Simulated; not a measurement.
**Single-point calculation, with input and output: GaN**

- system: GaN (slab, 8 atoms in the cell)
- method: DFT, PBE, dispersion d3bj, plane waves, PAW, PAW set soft_1, no spin polarisation

Figures and captions count atoms from 1; the log counts them from 0 in places.

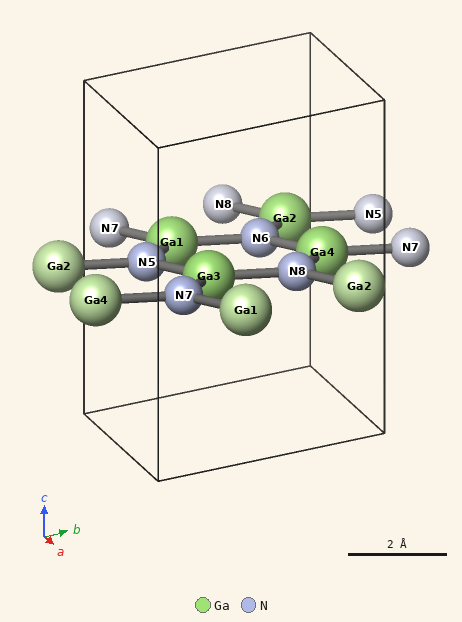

Fig. 1: The structure (ball-and-stick view of the cell of the calculation, with the vacuum cut short, seen slightly off an axis; neighbours outside the cell are drawn fainter; atoms are numbered from 1 in the order of the input). An atom can appear more than once, as a periodic image.

Input file:
```yaml
crystal:
  lattice:
    - [6.4131456562, -1.0e-10, 0.0]
    - [-3.206572828, 5.5539470564, 0.0]
    - [0.0, 0.0, 15.5]
  atoms:
    - { symbol: Ga, position: [0.1666666667, 0.3333333333, 0.2580645161] }
    - { symbol: Ga, position: [0.1666666667, 0.8333333333, 0.2580645161] }
    - { symbol: Ga, position: [0.6666666667, 0.3333333333, 0.2580645161] }
    - { symbol: Ga, position: [0.6666666667, 0.8333333333, 0.2580645161] }
    - { symbol: "N", position: [0.3333333333, 0.1666666667, 0.2580645161] }
    - { symbol: "N", position: [0.3333333333, 0.6666666667, 0.2580645161] }
    - { symbol: "N", position: [0.8333333333, 0.1666666667, 0.2580645161] }
    - { symbol: "N", position: [0.8333333333, 0.6666666667, 0.2580645161] }
basis:
  ecutwfc: 420
  xc_grid: 2
kpoints:
  mp_grid: { grid: [6, 6, 1] }
hamiltonian:
  xc: pbe
  pseudopotentials: { kind: paw, paw: { folder: soft_1 } }
  dispersion: d3bj
scf:
  occupations: { method: gaussian, width: 0.05 }
output:
  forces: true
  eigenvalues: true
efield:
  axis: 3
  dipole_correction: true
  ramp_width: 0.04
```

Launched with:
```bash
dft run input.yaml --threads 2 --pin off --max-ram 6144MiB --backend cpu --events-out ev --progress --plain --runs-dir out
```

The program's output:
```
Engine: dft, x86_64-unknown-linux-gnu
Pseudopotentials: kind: paw
Pseudopotential: Ga, paw, valence charge 13, recommended cutoff 420 eV (normal), [file]
Pseudopotential: N, paw, valence charge 5, recommended cutoff 420 eV (normal), [file]
Functional definition: PBE
  parameter kappa = 0.804
  parameter beta = 0.06672455060314922
  exchange = pbe_x(kappa = kappa, mu = beta*pi^2/3)
  correlation = pbe_c(beta = beta)
Crystal: 8 atoms, lattice volume = 552.083 Å³
Basis set: ecut = 420 eV, 10863 PW (Γ), exchange–correlation on 90×90×216 points (8 copies of the dense FFT grid, shifted against one another)
Bands: 44, of which v1, the nominal top of the filled ones, is band 36 counted from 1 (35 counted from 0)
Symmetry: 24 space group operations
k-points: 7 of 36 (time reversal used)
Non-local potential: Ga, projectors of the file, l = 0: 2, l = 1: 2, l = 2: 3, l = 3: 1
Non-local potential: N, projectors of the file, l = 0: 2, l = 1: 2, l = 2: 1
PAW form: soft (Blöchl's): semilocal exchange-correlation on the pseudo side does not see the compensation charge
PAW one-centre angular grid: Ga, 590 points (default); XC on 64 Gauss nodes
PAW one-centre angular grid: N, 110 points (default); XC on 64 Gauss nodes
Initial density: superposition of atomic densities (neutral atoms: chi_scale 0, normalization atom)
Initial wavefunctions: pseudopotential atomic-orbital guess
Functional: x = pbe(κ = 0.804, μ = 0.2195149727645171), c = pbe(β = 0.06672455060314922)
SCF iter   1: F=—  HF=-16680.859230 eV  |F-HF|=—  |Δ(HF+E_count)|=         —  Δρ=7.56e-2  dr2=4.08e1  ethr=3.10e-3  p=-0.000 e·Å  D=-5.00e-6 V/Å  ΔV_dip=0.00 eV  dr2_dipole=7.25e-10  V_vac-E_F(+/−)=8.30/8.30 eV  ⟨swp⟩=7.6  Hψ=1334  notcnv=0
efield: sawtooth ramp at fractional position 0.7381 (placed from the atoms, in the widest stretch of the axis that holds none; the zero of the levels goes with the place), width 0.0400; the density the first Hamiltonian is built on has a dipole p = -0.000 e·Å; the dipole correction subtracts the counter field D = -5.00e-6 V/Å, which shifts the + side's vacuum level by +0.00 eV against the − side's; the planar-averaged density in the ramp window peaks in size at 5.8e-6 e/Å³
preconditioner: auto → Resta (q_TF=auto, 1.943 Å⁻¹)  ε∞=1.8  [insulator: Δε(μ)=4.348 eV  Ē_g=15.165 eV  σ=0.050 eV  W_gap=1.00  n_scr=50 (ndim 8)  ℏωp=13.4 eV  f_vac=0.704  D(μ)=0.00/eV (n_scr^D=0)  ε∞_Penn≈1.8  vacuum switching on, ρ_ref=1.7e-2 e/Å³]
SCF iter   2: F=—  HF=-16671.027829 eV  |F-HF|=—  |Δ(HF+E_count)|=    9.83e0  Δρ=4.02e-2  dr2=5.86e0  ethr=3.10e-3  p=-0.000 e·Å  D=-3.34e-5 V/Å  ΔV_dip=0.00 eV  dr2_dipole=1.64e-8  V_vac-E_F(+/−)=4.31/4.31 eV  ⟨swp⟩=4.0  Hψ=822  notcnv=0  defer=12
SCF iter   3: F=—  HF=-16669.628726 eV  |F-HF|=—  |Δ(HF+E_count)|=    1.40e0  Δρ=1.19e-2  dr2=5.22e-1  ethr=3.10e-3  p=-0.000 e·Å  D=-4.37e-6 V/Å  ΔV_dip=0.00 eV  dr2_dipole=1.47e-11  V_vac-E_F(+/−)=4.94/4.94 eV  ⟨swp⟩=3.0  Hψ=674  notcnv=0  defer=13
SCF iter   4: F=—  HF=-16669.598684 eV  |F-HF|=—  |Δ(HF+E_count)|=   3.00e-2  Δρ=3.75e-3  dr2=4.23e-2  ethr=7.25e-4  p=-0.000 e·Å  D=-1.91e-5 V/Å  ΔV_dip=0.00 eV  dr2_dipole=5.11e-9  V_vac-E_F(+/−)=4.18/4.18 eV  ⟨swp⟩=2.9  Hψ=595  notcnv=0  defer=13
SCF iter   5: F=—  HF=-16669.558027 eV  |F-HF|=—  |Δ(HF+E_count)|=   4.07e-2  Δρ=1.13e-3  dr2=5.19e-3  ethr=5.88e-5  p=-0.000 e·Å  D=-4.27e-6 V/Å  ΔV_dip=0.00 eV  dr2_dipole=2.33e-11  V_vac-E_F(+/−)=4.14/4.14 eV  ⟨swp⟩=2.1  Hψ=600  notcnv=0  defer=13
SCF iter   6: F=—  HF=-16669.556845 eV  |F-HF|=—  |Δ(HF+E_count)|=   1.18e-3  Δρ=2.02e-4  dr2=1.99e-4  ethr=7.21e-6  p=-0.000 e·Å  D=-3.03e-6 V/Å  ΔV_dip=0.00 eV  dr2_dipole=4.47e-12  V_vac-E_F(+/−)=4.21/4.21 eV  ⟨swp⟩=2.0  Hψ=377  notcnv=0  defer=13
SCF iter   7: F=—  HF=-16669.556985 eV  |F-HF|=—  |Δ(HF+E_count)|=   1.39e-4  Δρ=5.43e-5  dr2=2.61e-5  ethr=2.76e-7  p=-0.000 e·Å  D=-3.93e-6 V/Å  ΔV_dip=0.00 eV  dr2_dipole=2.18e-12  V_vac-E_F(+/−)=4.21/4.21 eV  ⟨swp⟩=2.4  Hψ=543  notcnv=0  defer=13
SCF iter   8: F=—  HF=-16669.556971 eV  |F-HF|=—  |Δ(HF+E_count)|=   1.36e-5  Δρ=9.77e-6  dr2=9.05e-7  ethr=3.62e-8  p=-0.000 e·Å  D=-2.63e-6 V/Å  ΔV_dip=0.00 eV  dr2_dipole=3.91e-11  V_vac-E_F(+/−)=4.20/4.20 eV  ⟨swp⟩=2.0  Hψ=387  notcnv=0  defer=13
SCF iter   9: F=-16669.556971 eV  HF=-16669.556971 eV  |F-HF|=5.02e-8  |Δ(HF+E_count)|=   1.76e-7  Δρ=3.08e-6  dr2=8.60e-8  ethr=1.39e-10  p=-0.000 e·Å  D=-4.82e-6 V/Å  ΔV_dip=0.00 eV  dr2_dipole=1.35e-11  V_vac-E_F(+/−)=4.20/4.20 eV  ⟨swp⟩=14.0  Hψ=1710  notcnv=0
SCF 1 converged in 9 iterations: F = -16669.556971 eV  dr2 = 8.60e-8
  greatest PAW one-centre occupation: 0.996 electrons in one spin orbital (limit 2), on the Ga atom at site 3 (counted from 0), in its partial waves of l = 2
SCF converged after 9 iterations
Free energy (F): -16669.556971 eV
Harris-Foulkes:  -16669.556971 eV  (|F-HF|=5.02e-8)
Internal energy: -16669.556971 eV  (E = F + TS)
E sigma→0 (E₀):  -16669.556971 eV
Fermi energy:    -1.780839 eV
Dipole field:    D = -0.000002 V/Å  (p = -0.000006 e·Å, saw-weighted, corrected)
Work function:   Φ+ = 4.1993 eV   Φ− = 4.1993 eV
Levels:          The Fermi level and band energies are counted from a zero that moves with the ramp; work functions are not
--- Per-component energies (eV) ---
  E_band       = -902.824715
  E_kinetic    = 953.755371
  E_local      = -33195.154466  (includes V_loc(G=0)·N_el)
  E_nonlocal   = -223.921637
  E_hartree    = 16904.014669
  E_xc         = -485.100245
  E_vxc        = -517.265203  (∫ρ·V_xc dr)
  E_paw        = -8489.236828  (= ΣΔE_a)
  E_vpaw       = -1728.236906  (= ΣTr[D̂ρ^β])
  E_aug_tail   = 0.002697  (compensation charges beyond the density's cutoff)
  E_efield     = 0.000000  (sawtooth field / dipole correction)
  E_vefield    = 0.000000  (∫n·V_field dr)
  E_ewald      = 7866.793829
  E_disp       = -0.710363  (pairwise vdW)
  E_smearing   = -0.000000  (= −TS)
  E_closure    = -0.000000  (closes the sum)
  Σ components = -16669.556971   (vs F -16669.556971, Δ=0.00e0)
--- Forces (eV/Å), atoms counted from 1 ---
  atom   1  Ga     0.00000000     0.00000000     0.00000148
  atom   2  Ga    -0.00000000     0.00000000     0.00000148
  atom   3  Ga    -0.00000000     0.00000000     0.00000148
  atom   4  Ga    -0.00000000     0.00000000     0.00000148
  atom   5  N     -0.00000000     0.00000000    -0.00000720
  atom   6  N     -0.00000000     0.00000000    -0.00000720
  atom   7  N      0.00000000     0.00000000    -0.00000720
  atom   8  N     -0.00000000     0.00000000    -0.00000720
  max |Σ_I F_I| component: 2.29e-5 eV/Å
--- Band table (eV; the first three rows and the last of 7) ---
  k-point 0: bands = ["-18.1617", "-17.5335", "-17.5335", "-17.5335", "-16.2657", "-16.2657", "-16.1746", "-16.1746", "-16.1746", "-16.1342", "-16.1342", "-16.1342", "-16.0313", "-16.0313", "-16.0313", "-16.0129", "-16.0129", "-15.9551", "-15.9551", "-15.9551", "-15.3274", "-14.1532", "-14.1532", "-14.1532", "-8.9551", "-8.9551", "-8.9551", "-5.4579", "-4.9521", "-4.9521", "-4.9521", "-3.2149", "-3.2149", "-3.2149", "-3.1605", "-3.1605", "-0.6880", "1.9064", "1.9064", "1.9064", "1.9350", "2.1884", "2.3942", "2.3942"]
  k-point 1: bands = ["-18.1090", "-17.5605", "-17.5268", "-17.5268", "-16.2686", "-16.2460", "-16.1891", "-16.1891", "-16.1885", "-16.1303", "-16.1303", "-16.1265", "-16.0353", "-16.0353", "-16.0301", "-16.0215", "-16.0142", "-15.9772", "-15.9609", "-15.9609", "-15.2901", "-14.3121", "-14.1496", "-14.1496", "-8.8088", "-8.8088", "-8.5865", "-5.3478", "-5.2502", "-5.2502", "-4.8481", "-3.7848", "-3.4378", "-3.3029", "-3.2314", "-3.2314", "-0.2322", "1.9974", "1.9974", "2.0260", "2.0943", "2.3031", "2.3579", "2.7320"]
  k-point 2: bands = ["-17.9696", "-17.6473", "-17.5129", "-17.5129", "-16.2700", "-16.2226", "-16.2200", "-16.2200", "-16.1916", "-16.1212", "-16.1212", "-16.1051", "-16.0445", "-16.0444", "-16.0444", "-16.0365", "-16.0267", "-16.0175", "-15.9704", "-15.9704", "-15.1729", "-14.6478", "-14.1427", "-14.1427", "-8.4451", "-8.4451", "-7.6394", "-5.8829", "-5.8829", "-5.0291", "-5.0246", "-4.5555", "-3.9587", "-3.6705", "-3.2636", "-3.2636", "0.5532", "1.9446", "2.1891", "2.1891", "2.2619", "2.4215", "2.8249", "3.3607"]
  k-point 6: bands = ["-17.7126", "-17.7126", "-17.7126", "-17.4427", "-16.2644", "-16.2644", "-16.2644", "-16.2291", "-16.1170", "-16.0853", "-16.0853", "-16.0853", "-16.0688", "-16.0688", "-16.0688", "-16.0653", "-16.0293", "-16.0293", "-16.0293", "-15.9615", "-14.8121", "-14.8121", "-14.8121", "-13.7893", "-8.4273", "-7.1303", "-6.7616", "-6.7616", "-6.7616", "-4.7975", "-4.7975", "-4.7975", "-4.2699", "-4.2699", "-4.2699", "-2.8744", "1.8927", "1.8927", "1.8927", "2.2102", "2.5370", "2.5370", "2.5370", "3.9692"]
```

Summary:

| quantity | value |
| --- | --- |
| outcome | converged |
| electrons treated | 72 |
| free energy | −16669.5570 eV |
| Fermi energy | −1.781 eV |
| gap on the k-point mesh | 2.19 eV |
| largest force (length of the vector) | under 0.001 eV/Å |
| hardware | 2 threads of Intel Xeon @ 2.50GHz (Skylake/Cascade Lake), 189 GiB of memory available, shared host |
| wall time | 15 s (CPU time 29 s) |
| peak memory | 0.75 GiB |

Remarks:

Settings chosen away from the usual ones: basis.xc_grid set to 2.
